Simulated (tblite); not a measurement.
# C4H9BO3: geometry relaxation (part 1 of 4)

The run: geometry relaxation of C4H9BO3, SMILES CCOB1OCCO1. Method and program: GFN2-xTB geometry optimisation, gas phase (tblite 0.8.0).

It belongs to a series of runs on one base structure; here: constitutional isomer.

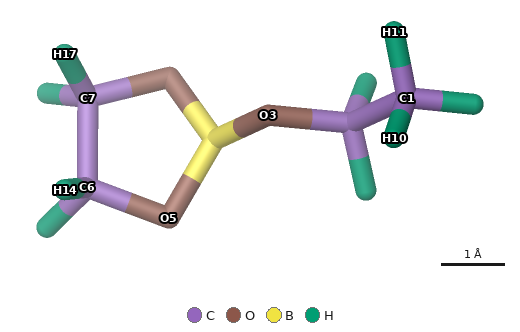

**Figure 1.** The input geometry (stick view, seen at a tilt; atoms are numbered from 1 in the order of the input).

### Input
```
{"job": {"kind": "relax", "xc": "GFN2-xTB", "basis": "xTB"}, "charge": 0, "multiplicity": 1}
C      3.058600     0.403000    -0.466000
C      1.853200    -0.410100    -0.005000
O      0.695800     0.352400    -0.131800
B     -0.461300    -0.439200     0.313500
O     -1.106200    -0.092400     1.578800
C     -2.354100     0.343800     1.096100
C     -2.536200    -0.197100    -0.332600
O     -1.393200    -0.939300    -0.660700
H      3.986500    -0.193000    -0.359200
H      3.137600     1.327000     0.151400
H      2.918000     0.685800    -1.533400
H      1.807200    -1.341000    -0.619200
H      2.028500    -0.690700     1.081700
H     -2.383900     1.456500     1.102300
H     -3.152500    -0.032500     1.768700
H     -3.433800    -0.857400    -0.363300
H     -2.671100     0.636400    -1.051500
```

The first line tells a small driver script what to run in tblite; the rest is the geometry in Å.

Hardware: 1 CPU thread, shared host.

Run as:
```bash
OMP_NUM_THREADS=1 python <driver script> task.json out
```

### Output
```
step      E/eV     max force
  0    -724.91497    3.419
  1    -725.34891    2.168
  2    -725.55830    1.613
  3    -725.60967    0.703
  4    -725.68065    0.659
  5    -725.73050    0.939
  6    -725.83045    0.802
  7    -725.89634    0.884
  8    -725.97701    0.823
  9    -726.05295    0.828
 10    -726.13035    0.788
 11    -726.18382    0.423
 12    -726.21366    0.334
 13    -726.23019    0.342
 14    -726.24641    0.266
 15    -726.25904    0.231
 16    -726.26640    0.196
 17    -726.27081    0.223
 18    -726.27465    0.168
 19    -726.27788    0.113
 20    -726.28078    0.152
 21    -726.28380    0.141
 22    -726.28683    0.118
 23    -726.28944    0.104
 24    -726.29154    0.090
 25    -726.29349    0.122
 26    -726.29582    0.112
 27    -726.29879    0.129
 28    -726.30206    0.129
 29    -726.30515    0.122
 30    -726.30828    0.175
 31    -726.31204    0.213
 32    -726.31623    0.190
 33    -726.32023    0.151
 34    -726.32391    0.140
 35    -726.32800    0.193
 36    -726.33245    0.228
 37    -726.33759    0.204
 38    -726.34329    0.186
 39    -726.34978    0.181
 40    -726.35577    0.165
 41    -726.36112    0.173
 42    -726.36497    0.189
 43    -726.36926    0.192
 44    -726.37241    0.128
 45    -726.37439    0.084
 46    -726.37498    0.059
 47    -726.37524    0.035
 48    -726.37533    0.024
 49    -726.37540    0.020
 50    -726.37549    0.019
 51    -726.37557    0.026
 52    -726.37569    0.029
 53    -726.37587    0.035
 54    -726.37616    0.043
 55    -726.37655    0.061
 56    -726.37706    0.073
 57    -726.37789    0.080
 58    -726.37962    0.143
 59    -726.38237    0.258
 60    -726.38725    0.390
 61    -726.39337    0.605
 62    -726.41912    0.705
 63    -726.46195    0.659
 64    -726.49498    0.669
 65    -726.47133    0.957
 66    -726.54071    0.293
 67    -726.56257    0.331
 68    -726.58598    0.281
 69    -726.60079    0.281
 70    -726.60765    0.254
 71    -726.61581    0.195
 72    -726.62574    0.214
 73    -726.63168    0.239
 74    -726.63697    0.178
 75    -726.63952    0.109
 76    -726.64184    0.110
 77    -726.64397    0.131
 78    -726.64679    0.176
 79    -726.65027    0.164
 80    -726.65375    0.229
 81    -726.65627    0.185
 82    -726.65989    0.157
 83    -726.66466    0.148
 84    -726.67258    0.180
 85    -726.67934    0.221
 86    -726.68381    0.157
 87    -726.68762    0.184
 88    -726.69138    0.168
 89    -726.69469    0.138
 90    -726.69838    0.148
 91    -726.70050    0.126
 92    -726.70379    0.126
 93    -726.70852    0.172
 94    -726.71068    0.130
 95    -726.71300    0.097
 96    -726.71438    0.090
 97    -726.71561    0.064
 98    -726.71626    0.056
 99    -726.71684    0.066
100    -726.71759    0.069
101    -726.71828    0.055
102    -726.71876    0.041
103    -726.71909    0.039
104    -726.71939    0.037
105    -726.71970    0.040
106    -726.72000    0.042
107    -726.72029    0.055
108    -726.72062    0.066
109    -726.72114    0.064
110    -726.72190    0.073
111    -726.72291    0.084
112    -726.72383    0.078
113    -726.72452    0.075
114    -726.72507    0.058
115    -726.72555    0.062
116    -726.72600    0.048
117    -726.72631    0.035
118    -726.72645    0.023
119    -726.72655    0.019
120    -726.72663    0.013
121    -726.72666    0.014
122    -726.72669    0.014
123    -726.72672    0.013
124    -726.72674    0.012
125    -726.72676    0.012
126    -726.72678    0.011
127    -726.72681    0.012
128    -726.72684    0.013
129    -726.72690    0.017
130    -726.72697    0.019
131    -726.72705    0.025
132    -726.72714    0.023
133    -726.72723    0.015
134    -726.72731    0.016
135    -726.72735    0.013
136    -726.72737    0.014
137    -726.72740    0.017
138    -726.72744    0.017
139    -726.72750    0.020
140    -726.72759    0.031
141    -726.72775    0.035
142    -726.72799    0.037
143    -726.72837    0.043
144    -726.72892    0.051
145    -726.72967    0.094
146    -726.72119    0.314
147    -726.73096    0.086
148    -726.73178    0.070
149    -726.72880    0.353
150    -726.73354    0.041
151    -726.73426    0.027
152    -726.73201    0.268
153    -726.73505    0.030
154    -726.73543    0.036
155    -726.73569    0.137
156    -726.73629    0.064
157    -726.73659    0.041
158    -726.73747    0.063
159    -726.73781    0.040
160    -726.73833    0.040
161    -726.73906    0.060
162    -726.73945    0.052
163    -726.73958    0.069
164    -726.73984    0.078
165    -726.74006    0.028
166    -726.74020    0.018
167    -726.74029    0.029
168    -726.74035    0.015
169    -726.74039    0.010
```

### Trajectory as extended XYZ (Å, eV, eV/Å), 47 of the 170 frames kept, from step=0 to step=169
```
17
Properties=species:S:1:pos:R:3:forces:R:3 step=0 energy=-724.91497
C     3.0586    0.4030   -0.4660    0.3250   0.5270  -0.2580
C     1.8532   -0.4101   -0.0050    1.7110  -0.5410   0.5040
O     0.6958    0.3524   -0.1318   -2.1200  -2.4360   1.1230
B    -0.4613   -0.4392    0.3135   -0.1350   2.3760  -0.5780
O    -1.1062   -0.0924    1.5788    0.8480  -0.3740  -2.3780
C    -2.3541    0.3438    1.0961   -0.8590   0.3480   0.9280
C    -2.5362   -0.1971   -0.3326   -1.3310  -0.3840  -0.2620
O    -1.3932   -0.9393   -0.6607    1.3190   0.9880   1.3970
H     3.9865   -0.1930   -0.3592   -0.5770   0.3970  -0.0800
H     3.1376    1.3270    0.1514   -0.0040  -0.6670  -0.5480
H     2.9180    0.6858   -1.5334    0.1960  -0.1240   0.7950
H     1.8072   -1.3410   -0.6192   -0.1280   0.3370   0.3680
H     2.0285   -0.6907    1.0817   -0.2560   0.0530  -0.8740
H    -2.3839    1.4565    1.1023    0.0910  -0.4970   0.0490
H    -3.1525   -0.0325    1.7687    0.3360   0.1540  -0.1640
H    -3.4338   -0.8574   -0.3633    0.4590   0.2410  -0.2120
H    -2.6711    0.6364   -1.0515    0.1260  -0.3980   0.1890
17
Properties=species:S:1:pos:R:3:forces:R:3 step=4 energy=-725.68065
C     3.0613    0.4148   -0.4702    0.1580   0.0880  -0.0460
C     1.9117   -0.4379    0.0058    0.3990  -0.4210   0.2350
O     0.6907    0.2103   -0.0789   -0.6230   0.2140  -0.0090
B    -0.4902   -0.3198    0.2786    0.4140   0.0530  -0.0440
O    -1.0996   -0.0575    1.4906    0.1270   0.3730  -0.0230
C    -2.3879    0.3424    1.1105   -0.3990   0.1690   0.1750
C    -2.5770   -0.2052   -0.3227   -0.4790   0.0080  -0.1120
O    -1.3776   -0.8602   -0.6289    0.1030   0.2470  -0.2820
H     3.9684   -0.1705   -0.3658    0.1450   0.0500  -0.0380
H     3.1432    1.3146    0.1301   -0.0090   0.0600  -0.0020
H     2.9287    0.6891   -1.5109   -0.0180   0.0490  -0.0490
H     1.8183   -1.3368   -0.5988    0.3420  -0.4580  -0.1170
H     2.0361   -0.7033    1.0571    0.3950  -0.2810   0.1950
H    -2.3845    1.4370    1.1132   -0.2780   0.0490   0.0410
H    -3.1447   -0.0367    1.7945    0.0330  -0.0770   0.2100
H    -3.4302   -0.8779   -0.3894   -0.0100  -0.1910  -0.1190
H    -2.6736    0.6098   -1.0448   -0.3000   0.0680  -0.0150
17
Properties=species:S:1:pos:R:3:forces:R:3 step=7 energy=-725.89634
C     3.0740    0.4183   -0.4718    0.1860  -0.1090   0.0130
C     1.9780   -0.5154    0.0290   -0.1300   0.2010  -0.0330
O     0.7400    0.1313   -0.0560   -0.2430   0.1210  -0.0170
B    -0.5013   -0.2443    0.2496    0.2160  -0.2200   0.1310
O    -1.1139    0.0771    1.4527    0.1200  -0.2510  -0.3930
C    -2.4601    0.3513    1.1231    0.1590   0.1270   0.0870
C    -2.6538   -0.2020   -0.3175    0.1340   0.0240  -0.2070
O    -1.3984   -0.7350   -0.6829    0.2570   0.0100   0.3390
H     3.9961   -0.1418   -0.3805    0.3130   0.1040  -0.0750
H     3.1490    1.3328    0.1211   -0.1580  -0.2550  -0.0130
H     2.9324    0.7057   -1.5158   -0.1290  -0.1570   0.1990
H     1.9034   -1.4163   -0.5954    0.3470  -0.0850   0.1370
H     2.1281   -0.7751    1.0875    0.2840  -0.1680  -0.1550
H    -2.4500    1.4403    1.1348   -0.8400   0.2290  -0.0480
H    -3.1393   -0.0636    1.8766    0.1310  -0.0040  -0.1630
H    -3.4439   -0.9527   -0.4399    0.1730   0.1030   0.1560
H    -2.7474    0.6013   -1.0445   -0.8190   0.3300   0.0410
17
Properties=species:S:1:pos:R:3:forces:R:3 step=11 energy=-726.18382
C     3.1165    0.3896   -0.4662   -0.0370  -0.0250   0.0080
C     2.0478   -0.5784    0.0451    0.1990  -0.1020  -0.0330
O     0.7936    0.0583   -0.0351    0.2010  -0.3520   0.1200
B    -0.4856   -0.2037    0.2352   -0.0780   0.1700  -0.1220
O    -1.1292    0.2050    1.3822   -0.0550   0.2410   0.3240
C    -2.5059    0.3865    1.1252   -0.0220   0.0280  -0.2860
C    -2.7003   -0.1732   -0.3373    0.0500   0.2200   0.2010
O    -1.4061   -0.5972   -0.7157   -0.1680   0.0320  -0.3380
H     4.0931   -0.0860   -0.4137   -0.0350   0.0450  -0.0160
H     3.1239    1.3035    0.1198   -0.0080  -0.0660   0.1830
H     2.9082    0.6861   -1.4897   -0.0300  -0.1630  -0.0860
H     2.0660   -1.5058   -0.5572   -0.1660   0.2240  -0.0370
H     2.2833   -0.8813    1.0807   -0.1810   0.2060  -0.0430
H    -2.7048    1.4730    1.1521   -0.0590  -0.2950  -0.0130
H    -3.0947   -0.0973    1.9207    0.1300  -0.0900  -0.3820
H    -3.4094   -1.0087   -0.4543    0.2320   0.1770   0.3020
H    -3.0033    0.6415   -1.0219    0.0270  -0.2510   0.2180
17
Properties=species:S:1:pos:R:3:forces:R:3 step=15 energy=-726.25904
C     3.1258    0.3837   -0.4658   -0.0660  -0.0350   0.0220
C     2.0850   -0.6069    0.0500   -0.1880  -0.0080   0.0270
O     0.8098   -0.0140   -0.0090   -0.0370   0.1260  -0.0520
B    -0.4863   -0.1617    0.2160   -0.0050  -0.0180   0.0370
O    -1.1315    0.2773    1.3702    0.0820   0.0540  -0.1950
C    -2.5129    0.3985    1.1055    0.1040   0.0310   0.1110
C    -2.7036   -0.1498   -0.3264    0.0780  -0.0590  -0.1340
O    -1.4136   -0.5310   -0.7546    0.1340   0.1450   0.0730
H     4.1165   -0.0628   -0.4261   -0.0450  -0.0140   0.0090
H     3.1150    1.2829    0.1448   -0.0080  -0.0150  -0.0190
H     2.8972    0.6561   -1.4928    0.0040   0.0050   0.0240
H     2.0920   -1.5156   -0.5636   -0.0050  -0.0590  -0.0540
H     2.3082   -0.8859    1.0867    0.0140  -0.0050   0.0760
H    -2.7898    1.4542    1.1547    0.0170   0.1170   0.0290
H    -3.0699   -0.1339    1.8776   -0.0470  -0.2110  -0.0330
H    -3.3709   -1.0089   -0.4041   -0.0210  -0.1400   0.1820
H    -3.0779    0.6296   -0.9933   -0.0110   0.0860  -0.1040
17
Properties=species:S:1:pos:R:3:forces:R:3 step=18 energy=-726.27465
C     3.1194    0.3788   -0.4632   -0.0250  -0.0490   0.0210
C     2.0766   -0.6143    0.0537    0.0360   0.0120  -0.0170
O     0.8090   -0.0146   -0.0095    0.1130   0.1080  -0.0620
B    -0.4845   -0.1535    0.2138    0.0010   0.0540  -0.0250
O    -1.1233    0.3022    1.3572   -0.0180   0.0270   0.0490
C    -2.5060    0.4035    1.1065   -0.0480  -0.0040  -0.0740
C    -2.6971   -0.1473   -0.3323   -0.0240   0.0490   0.0500
O    -1.4039   -0.5042   -0.7638   -0.0270  -0.0130  -0.0280
H     4.1135   -0.0613   -0.4267   -0.0580  -0.0520   0.0290
H     3.1117    1.2763    0.1510   -0.0380  -0.0200  -0.0590
H     2.8945    0.6483   -1.4927   -0.0220   0.0270   0.0660
H     2.0905   -1.5208   -0.5722   -0.0360   0.0290   0.1140
H     2.3086   -0.8832    1.0964   -0.0570  -0.0500  -0.0870
H    -2.8016    1.4571    1.1594    0.0220  -0.0140   0.0870
H    -3.0660   -0.1659    1.8559    0.0910  -0.0240  -0.0130
H    -3.3589   -1.0194   -0.3674    0.0980  -0.0150   0.0030
H    -3.0895    0.6305   -0.9963   -0.0080  -0.0660  -0.0530
17
Properties=species:S:1:pos:R:3:forces:R:3 step=22 energy=-726.28683
C     3.1136    0.3688   -0.4588    0.0580   0.0350  -0.0200
C     2.0693   -0.6121    0.0533   -0.0600   0.0150   0.0080
O     0.8182    0.0180   -0.0253   -0.1160   0.0160   0.0100
B    -0.4780   -0.1340    0.2068    0.0290   0.0890  -0.0410
O    -1.1177    0.3188    1.3513    0.0310   0.0020  -0.0420
C    -2.5036    0.4070    1.1007    0.0750  -0.0030   0.0780
C    -2.6929   -0.1412   -0.3326    0.0480  -0.0560  -0.0430
O    -1.3973   -0.4896   -0.7692    0.0300   0.0300   0.0080
H     4.1007   -0.0775   -0.4187    0.0740  -0.0410   0.0080
H     3.1006    1.2699    0.1453    0.0110   0.0250   0.0660
H     2.8864    0.6488   -1.4820   -0.0090  -0.0260  -0.0670
H     2.0750   -1.5231   -0.5583   -0.0650  -0.0460  -0.0470
H     2.2911   -0.8916    1.0911   -0.0530   0.0050   0.0750
H    -2.8013    1.4572    1.1834   -0.0510  -0.0340   0.0290
H    -3.0445   -0.1933    1.8385    0.0290   0.0460   0.0500
H    -3.3305   -1.0304   -0.3423    0.0090  -0.0020  -0.0840
H    -3.0959    0.6161   -1.0132   -0.0410  -0.0530   0.0130
17
Properties=species:S:1:pos:R:3:forces:R:3 step=26 energy=-726.29582
C     3.1185    0.3621   -0.4568   -0.0430  -0.0760   0.0350
C     2.0616   -0.6153    0.0556    0.0210   0.0060  -0.0110
O     0.8221    0.0359   -0.0345    0.0790   0.0580  -0.0350
B    -0.4737   -0.0901    0.1889    0.0180  -0.0630   0.0200
O    -1.1071    0.3531    1.3367   -0.0150   0.0410   0.0220
C    -2.4955    0.4083    1.1045   -0.0460  -0.0330  -0.0450
C    -2.6866   -0.1430   -0.3350   -0.0250   0.0050   0.0360
O    -1.3881   -0.4546   -0.7834   -0.0150   0.0190  -0.0380
H     4.1061   -0.0919   -0.4135   -0.0540   0.0530  -0.0130
H     3.0962    1.2639    0.1528    0.0650  -0.0830  -0.0330
H     2.8810    0.6400   -1.4825    0.0770  -0.0490   0.0650
H     2.0547   -1.5339   -0.5528   -0.0400   0.0920   0.0000
H     2.2705   -0.9004    1.0989   -0.0520   0.0720  -0.0420
H    -2.8271    1.4467    1.2110   -0.0160  -0.0290  -0.0600
H    -3.0143   -0.2110    1.8418    0.0350  -0.0050   0.0600
H    -3.3003   -1.0484   -0.3424    0.0160  -0.0430  -0.0250
H    -3.1249    0.5906   -1.0195   -0.0060   0.0350   0.0660
17
Properties=species:S:1:pos:R:3:forces:R:3 step=29 energy=-726.30515
C     3.1164    0.3444   -0.4497    0.0970   0.0200  -0.0180
C     2.0401   -0.6067    0.0549    0.0640   0.0410  -0.0120
O     0.8277    0.0854   -0.0564   -0.0340   0.0610  -0.0230
B    -0.4665   -0.0649    0.1779    0.0210   0.0390  -0.0170
O    -1.0926    0.3744    1.3287   -0.0930  -0.0100  -0.0420
C    -2.4845    0.4001    1.1072   -0.0950  -0.0220  -0.0010
C    -2.6757   -0.1519   -0.3351   -0.0960  -0.0030   0.0390
O    -1.3742   -0.4339   -0.7957   -0.0800   0.0200   0.0510
H     4.1014   -0.1062   -0.4069    0.0440  -0.0920   0.0280
H     3.1080    1.2456    0.1576    0.0230  -0.0010  -0.0040
H     2.8927    0.6218   -1.4762    0.0250  -0.0020  -0.0010
H     2.0085   -1.5214   -0.5537    0.0000   0.0020   0.0050
H     2.2225   -0.8849    1.1026   -0.0050   0.0010  -0.0090
H    -2.8398    1.4307    1.2241    0.0170  -0.0380  -0.1150
H    -2.9809   -0.2222    1.8594    0.0340  -0.0530  -0.0280
H    -3.2719   -1.0707   -0.3536    0.0470  -0.0180   0.0510
H    -3.1382    0.5724   -1.0150    0.0320   0.0550   0.0970
```

Time and hardware: the GFN2-xTB geometry optimisation behind this (17 atoms in its input) took 0.79 s of wall time on one thread of Arm Neoverse V2, with a peak memory of 0.18 GiB. The machine was shared, so the time is rough.
